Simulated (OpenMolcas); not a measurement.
**CoH4Cl2O2: single-point calculation (part 1 of 2)**

CoH4Cl2O2 (CoCl2(H2O)2), multiplicity 2, computed with NEVPT2/ANO-RCC-VDZ, DKH2 (OpenMolcas 26.06).

The geometry comes from this level: GFN2-xTB.

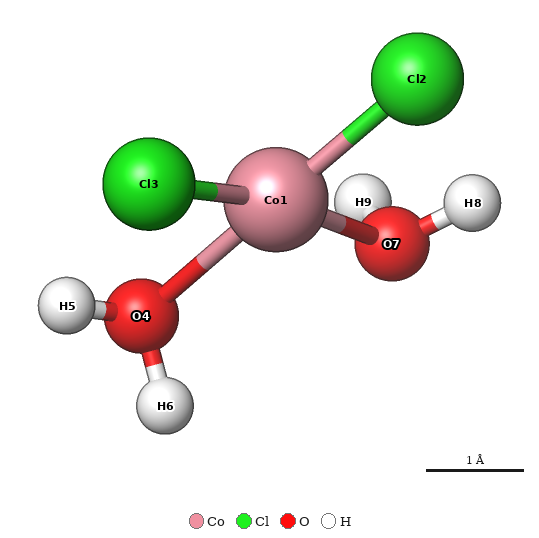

The structure (ball-and-stick view, seen at a tilt; atoms are numbered from 1 in the order of the input). Sticks mark near contacts.

### Results in brief

- outcome: converged
- total energy: −2466.505605 hartree
- basis functions: 79
- hardware: 1 thread of Arm Neoverse V2, 24 GiB of memory available, shared host
- wall time: 21 s
- peak memory: 0.16 GiB

### The input
```
* Cl2CoH4O2 NEVPT2
&GATEWAY
BasisSet
Co.ANO-RCC-VDZ....
Co1 0.633670 -0.031720 0.382830 angstrom
End of Basis
BasisSet
Cl.ANO-RCC-VDZ....
Cl2 1.339710 -1.477700 1.632100 angstrom
Cl3 2.176240 1.295050 0.463450 angstrom
End of Basis
BasisSet
O.ANO-RCC-VDZ....
O4 -0.264260 1.203390 -1.043570 angstrom
O7 -1.134900 -1.131160 0.210940 angstrom
End of Basis
BasisSet
H.ANO-RCC-VDZ....
H5 0.450690 1.830660 -1.228460 angstrom
H6 -1.003140 1.704940 -0.682460 angstrom
H8 -1.001480 -1.801600 0.898210 angstrom
H9 -1.196520 -1.591860 -0.633030 angstrom
End of Basis
RICD
&SEWARD
Relativistic
R02E00
&RASSCF
FileOrb
$CurrDir/step2.RasOrb
Spin
2
Nactel
11 0 0
Inactive
35
Ras2
7
OrbListing
Nothing
OrbAppear
Compact
&CASPT2
SC-NEVPT2
```

Launch command:
```bash
export MOLCAS_MEM=1860
pymolcas step10.input > step10.log
```

### Log
```
--- Start Module: gateway ---

                                              &GATEWAY

                       available to each process: 1.9 GB of memory, 1 thread

++    Symmetry information:
      ---------------------

                    Character Table for C1

                             E
                    a        1  x, y, xy, Rz, z, xz, Ry, yz, Rx, I
--

++    Basis set information:
      ----------------------

      Basis set label: CO.ANO-RCC...5S4P2D.

      Electronic valence basis set:
      ------------------
      Associated Effective Charge  27.000000 au
      Associated Actual Charge     27.000000 au
      Nuclear Model: Point charge

      Shell  nPrim  nBasis  Cartesian Spherical Contaminant
         s      21       5        X
         p      15       4        X
         d      10       2                 X

      Basis set label: CL.ANO-RCC...4S3P.

      Electronic valence basis set:
      ------------------
      Associated Effective Charge  17.000000 au
      Associated Actual Charge     17.000000 au
      Nuclear Model: Point charge

      Shell  nPrim  nBasis  Cartesian Spherical Contaminant
         s      17       4        X
         p      12       3        X

      Basis set label: O.ANO-RCC...3S2P.

      Electronic valence basis set:
      ------------------
      Associated Effective Charge   8.000000 au
      Associated Actual Charge      8.000000 au
      Nuclear Model: Point charge

      Shell  nPrim  nBasis  Cartesian Spherical Contaminant
         s      14       3        X
         p       9       2        X

      Basis set label: H.ANO-RCC...2S.

      Electronic valence basis set:
      ------------------
      Associated Effective Charge   1.000000 au
      Associated Actual Charge      1.000000 au
      Nuclear Model: Point charge

      Shell  nPrim  nBasis  Cartesian Spherical Contaminant
         s       8       2        X
--

++    Molecular structure info:
      -------------------------

                    ************************************************
                    **** Cartesian Coordinates / bohr, angstrom ****
                    ************************************************

     Center  Label                x              y              z                     x              y              z
        1      CO1              1.197463      -0.059942       0.723444              0.633670      -0.031720       0.382830
        2      CL2              2.531685      -2.792448       3.084222              1.339710      -1.477700       1.632100
        3      CL3              4.112498       2.447290       0.875794              2.176240       1.295050       0.463450
        4      O4              -0.499379       2.274078      -1.972061             -0.264260       1.203390      -1.043570
        5      O7              -2.144650      -2.137583       0.398619             -1.134900      -1.131160       0.210940
        6      H5               0.851681       3.459446      -2.321453              0.450690       1.830660      -1.228460
        7      H6              -1.895660       3.221870      -1.289662             -1.003140       1.704940      -0.682460
        8      H8              -1.892523      -3.404531       1.697371             -1.001480      -1.801600       0.898210
        9      H9              -2.261095      -3.008179      -1.196253             -1.196520      -1.591860      -0.633030

                    ***************************************
                    *    InterNuclear Distances / bohr    *
                    ***************************************

               1 CO1           2 CL2           3 CL3           4 O4            5 O7            6 H5
    1 CO1      0.000000
    2 CL2      3.849677        0.000000
    3 CL3      3.847967        5.901778        0.000000
    4 O4       3.948755        7.773226        5.423070        0.000000
    5 O7       3.948648        5.432258        7.771785        5.271602        0.000000
    6 H5       4.666589        8.433856        4.677582        1.830993        6.906773        0.000000
    7 H6       4.938653        8.654725        6.433283        1.820324        5.624591        2.944302
    8 H8       4.656481        4.676710        8.424907        6.903055        1.831798        8.414022
    9 H9       4.933453        6.429600        8.641655        5.622078        1.820746        7.265372

               7 H6            8 H8            9 H9
    7 H6       0.000000
    8 H8       7.268532        0.000000
    9 H9       6.241457        2.943807        0.000000

                    *******************************************
                    *    InterNuclear Distances / angstrom    *
                    *******************************************

               1 CO1           2 CL2           3 CL3           4 O4            5 O7            6 H5
    1 CO1      0.000000
    2 CL2      2.037161        0.000000
    3 CL3      2.036256        3.123086        0.000000
    4 O4       2.089591        4.113414        2.869765        0.000000
    5 O7       2.089534        2.874627        4.112652        2.789612        0.000000
    6 H5       2.469453        4.463004        2.475270        0.968920        3.654907        0.000000
    7 H6       2.613423        4.579883        3.404347        0.963274        2.976405        1.558058
    8 H8       2.464104        2.474808        4.458269        3.652940        0.969346        4.452509
    9 H9       2.610671        3.402398        4.572967        2.975076        0.963497        3.844669

               7 H6            8 H8            9 H9
    7 H6       0.000000
    8 H8       3.846342        0.000000
    9 H9       3.302837        1.557796        0.000000

                    **************************************
                    *    Valence Bond Angles / degree    *
                    **************************************
                          Atom centers                 Phi
                      6 H5       4 O4       7 H6       107.48
                      8 H8       5 O7       9 H9       107.41
                      4 O4       6 H5       7 H6        36.13
                      4 O4       7 H6       6 H5        36.38
                      5 O7       8 H8       9 H9        36.17
                      5 O7       9 H9       8 H8        36.42
--

            Nuclear Potential Energy            561.10147120 au

--- Stop Module: gateway /rc=_RC_ALL_IS_WELL_ ---
--- Module gateway spent 1 second ---

--- Start Module: seward ---

                                              &SEWARD

                       available to each process: 1.9 GB of memory, 1 thread

               SEWARD will generate:
                  Multipole Moment integrals up to order  2
                  Kinetic Energy integrals
                  Nuclear Attraction integrals (point charge)
                  One-Electron Hamiltonian integrals
                  Velocity integrals
                  Relativistic Douglas-Kroll-Hess integrals:
                    - Parametrization         : EXP
                    - DKH order of Hamiltonian: 2
                    - DKH order of Properties : 0
                         - multipole moment operators
                         - electric potential operators
                         - contact operators
                  Orbital angular momentum around (  1.5488  -0.0797   0.9267 )
                  Velocity quadrupole around (  1.5488  -0.0797   0.9267 )
                  Atomic mean-field integrals
                  RI decomposed two-electron repulsion integrals stored Cholesky style
                   - acCD auxiliary basis
                   - CD Threshold:   1.00E-04

                   Integrals are discarded if absolute value <: 1.00E-14
                   Integral cutoff threshold is set to       <: 1.00E-16

            Nuclear Potential Energy            561.10147120 au

      Basis set specifications :
      Symmetry species         a
      Basis functions           79

--- Stop Module: seward /rc=_RC_ALL_IS_WELL_ ---
--- Module seward spent 1 second ---

--- Start Module: rasscf ---

                                              &RASSCF

                       available to each process: 1.9 GB of memory, 1 thread

      Header of the ONEINT file:
      --------------------------

      OrdInt status: non-squared

      Cartesian coordinates in angstrom:
      -----------------------------------------------------
      No.  Label        X            Y            Z
      -----------------------------------------------------
       1   CO1        0.63367000  -0.03172000   0.38283000
       2   CL2        1.33971000  -1.47770000   1.63210000
       3   CL3        2.17624000   1.29505000   0.46345000
       4   O4        -0.26426000   1.20339000  -1.04357000
       5   O7        -1.13490000  -1.13116000   0.21094000
       6   H5         0.45069000   1.83066000  -1.22846000
       7   H6        -1.00314000   1.70494000  -0.68246000
       8   H8        -1.00148000  -1.80160000   0.89821000
       9   H9        -1.19652000  -1.59186000  -0.63303000
      -----------------------------------------------------
      Nuclear repulsion energy =  561.10147120

++    Wave function specifications:
      -----------------------------

      Number of closed shell electrons          70
      Number of electrons in active shells      11
      Max number of holes in RAS1 space          0
      Max nr of electrons in RAS3 space          0
      Number of inactive orbitals               35
      Number of active orbitals                  7
      Number of secondary orbitals              37
      Spin quantum number                      0.5
      State symmetry                             1
--

++    Orbital specifications:
      -----------------------

      Symmetry species                           1
                                                 a
      Frozen orbitals                            0
      Inactive orbitals                         35
      Active orbitals                            7
      RAS1 orbitals                              0
      RAS2 orbitals                              7
      RAS3 orbitals                              0
      Secondary orbitals                        37
      Deleted orbitals                           0
      Number of basis functions                 79
--

++    CI expansion specifications:
      ----------------------------

      Number of CSFs                           112
      Number of determinants                   147
      Number of root(s) required                 1
      Root chosen for geometry opt.              1
      CI root used                               1

      highest root included in the CI            1
      max. size of the explicit Hamiltonian    112
--

++    Optimization specifications:
      ----------------------------

      RASSCF algorithm: LK RI/DF
      Maximum number of macro iterations       200
      Maximum number of SX iterations          100
      Threshold for RASSCF energy            1.000E-08
      Threshold for max MO rotation          1.000E-01
      Threshold for max BLB element          1.000E-04
      Level shift parameter                  5.000E-01
      Make Quasi-Newton update
--

      The MO-coefficients are taken from the file:
      step2.RasOrb
      Title: RASSCF average (pseudo-natural) orbitals

      Total molecular charge    0.00

      ************************************************************************************************************************
      *                                            Wave function control section                                             *
      ************************************************************************************************************************

                                         RASSCF iterations: Energy and convergence statistics
                                         ----------------------------------------------------

          iter iter root      energy       change     param      element    value   shift minimum  type update hh:mm:ss
 Nr of preliminary CI iterations:   1
      Total energies have been shifted. Add                -2000.00 au
        1   1   19    1  -465.88985122    0.00E+00  -7.24E-02   36  76 1  2.74E-02*  0.30   0.00    SX    NO    0:00:00
        2   1   17    1  -465.89085656   -1.01E-03* -5.66E-02   18  79 1 -1.04E-02*  0.30   0.00    SX    NO    0:00:00
        3   1   17    1  -465.89099191   -1.35E-04* -5.87E-02   20  77 1 -6.64E-03*  0.30   0.00    SX    NO    0:00:00
        4   1   17    1  -465.89105909   -6.72E-05* -6.76E-02   20  77 1  3.04E-03*  0.30   0.00    SX    NO    0:00:00
        5   1   16    1  -465.89109198   -3.29E-05*  2.17E-01*  20  77 1 -2.37E-03*  0.30   2.50    QN   YES    0:00:00
        6   1   17    1  -465.89119694   -1.05E-04*  1.95E-01*  20  77 1 -5.98E-03*  0.30   2.50    LS   YES    0:00:00
        7   1   18    1  -465.89133254   -1.36E-04*  1.83E-01*  20  77 1 -9.35E-03*  0.30   2.50    LS   YES    0:00:00
        8   1   19    1  -465.89151568   -1.83E-04*  2.42E-01*  20  77 1 -1.25E-02*  0.30   2.50    QN   YES    0:00:00
        9   1   18    1  -465.89130313    2.13E-04*  1.68E-01*  20  77 1 -6.46E-03*  0.30  -0.50    LS   YES    0:00:00
       10   1   19    1  -465.89144168   -1.39E-04*  1.66E-01*  20  77 1 -1.08E-02*  0.30   2.50    LS   YES    0:00:00
       11   1   20    1  -465.89161313   -1.71E-04*  2.69E-01*  20  77 1 -1.46E-02*  0.29   2.50    QN   YES    0:00:00
       12   1   19    1  -465.89136169    2.51E-04*  1.79E-01*  38  79 1  7.33E-03*  0.30  -0.50    LS   YES    0:00:00
       13   1   19    1  -465.89152202   -1.60E-04*  1.72E-01*  20  77 1 -1.21E-02*  0.30   2.50    LS   YES    0:00:00
       14   1   20    1  -465.89169570   -1.74E-04*  3.16E-01*  20  77 1 -1.69E-02*  0.29   2.50    QN   YES    0:00:00
       15   1   19    1  -465.89135130    3.44E-04*  3.29E-01*  38  79 1  1.21E-02*  0.30  -0.50    QN   YES    0:00:00
       16   1   20    1  -465.89172031   -3.69E-04*  3.96E-01*  20  77 1 -1.67E-02*  0.29   2.50    QN   YES    0:00:00
       17   1   22    1  -465.89202252   -3.02E-04*  1.60E-01*  20  77 1 -2.84E-02*  0.29   0.90    QN   YES    0:00:00
       18   1   23    1  -465.89244116   -4.19E-04*  3.05E-01*  18  79 1  3.78E-02*  0.30   2.08    QN   YES    0:00:00
       19   1   27    1  -465.89328830   -8.47E-04*  2.51E-01*  18  79 1  4.61E-02*  0.31   1.51    QN   YES    0:00:00
       20   1   28    1  -465.89381834   -5.30E-04*  1.81E-01*  18  79 1  4.58E-02*  0.31   1.80    QN   YES    0:00:00
       21   1   27    1  -465.89425164   -4.33E-04* -2.38E-01*  38  79 1 -3.59E-02*  0.32   0.88    QN   YES    0:00:00
       22   1   28    1  -465.89475905   -5.07E-04*  3.98E-02   38  79 1 -2.75E-02*  0.32   1.43    QN   YES    0:00:00
       23   1   27    1  -465.89518837   -4.29E-04*  2.18E-02   18  79 1  1.01E-02*  0.32   1.59    LS   YES    0:00:00
       24   1   26    1  -465.89525573   -6.74E-05* -4.22E-02   20  77 1 -3.90E-03*  0.32   1.06    QN   YES    0:00:00
       25   1   21    1  -465.89529805   -4.23E-05* -7.30E-03   18  79 1  2.14E-03*  0.32   1.35    QN   YES    0:00:00
       26   1   21    1  -465.89530431   -6.26E-06*  2.19E-03   38  79 1  1.01E-03*  0.32   1.23    QN   YES    0:00:00
       27   1   20    1  -465.89530545   -1.14E-06*  3.72E-03   20  77 1 -9.60E-04*  0.32   1.49    QN   YES    0:00:00
       28   1   20    1  -465.89530625   -8.08E-07*  4.54E-03   20  77 1 -1.01E-03*  0.32   1.86    QN   YES    0:00:00
       29   1   20    1  -465.89530732   -1.07E-06*  1.33E-02   20  77 1 -1.04E-03*  0.32   2.50    QN   YES    0:00:00
       30   1   20    1  -465.89531009   -2.77E-06*  3.54E-02   18  79 1  1.43E-03*  0.32   2.50    QN   YES    0:00:00
       31   1   22    1  -465.89531699   -6.89E-06*  8.14E-02   18  79 1  2.00E-03*  0.32   2.16    QN   YES    0:00:00
       32   1   28    1  -465.89533126   -1.43E-05*  1.09E-01*  18  79 1  2.55E-03*  0.32   1.80    QN   YES    0:00:00
       33   1   31    1  -465.89535385   -2.26E-05*  2.45E-01*  18  79 1  2.41E-03*  0.32   2.50    QN   YES    0:00:00
       34   1   27    1  -465.89541311   -5.93E-05*  3.54E-01*  37  73 1 -4.15E-03*  0.31   2.50    QN   YES    0:00:00
       35   1   18    1  -465.89547239   -5.93E-05* -7.58E-02   37  73 1 -9.03E-03*  0.31   1.06    QN   YES    0:00:00
       36   1   17    1  -465.89550917   -3.68E-05*  5.16E-02   37  73 1 -1.03E-02*  0.31   2.50    QN   YES    0:00:00
       37   1   18    1  -465.89558708   -7.79E-05* -3.71E-02   37  73 1 -1.12E-02*  0.31   1.03    QN   YES    0:00:00
       38   1   19    1  -465.89559264   -5.56E-06*  7.49E-03   37  73 1 -1.18E-02*  0.31   1.61    QN   YES    0:00:00
       39   1   19    1  -465.89559588   -3.24E-06*  3.06E-03   37  73 1 -1.19E-02*  0.31   1.25    QN   YES    0:00:00
       40   1   19    1  -465.89559646   -5.82E-07* -1.18E-03   37  73 1 -1.22E-02*  0.31   1.29    QN   YES    0:00:00
       41   1   20    1  -465.89559612    3.41E-07* -1.79E-02   37  73 1 -1.24E-02*  0.31  -0.50    SX   YES    0:00:00
       42   1   27    1  -465.89566495   -6.88E-05*  9.72E-02   37  73 1 -4.60E-03*  0.31   1.49    QN   YES    0:00:00
       43   1   21    1  -465.89571257   -4.76E-05*  6.79E-02   18  73 1  1.52E-03*  0.31   1.83    LS   YES    0:00:00
       44   1   15    1  -465.89572472   -1.22E-05* -3.91E-02   37  73 1  2.61E-03*  0.31   1.21    QN   YES    0:00:00
       45   1   26    1  -465.89573203   -7.31E-06* -1.04E-02   37  73 1  1.18E-03*  0.31   1.63    QN   YES    0:00:00
```
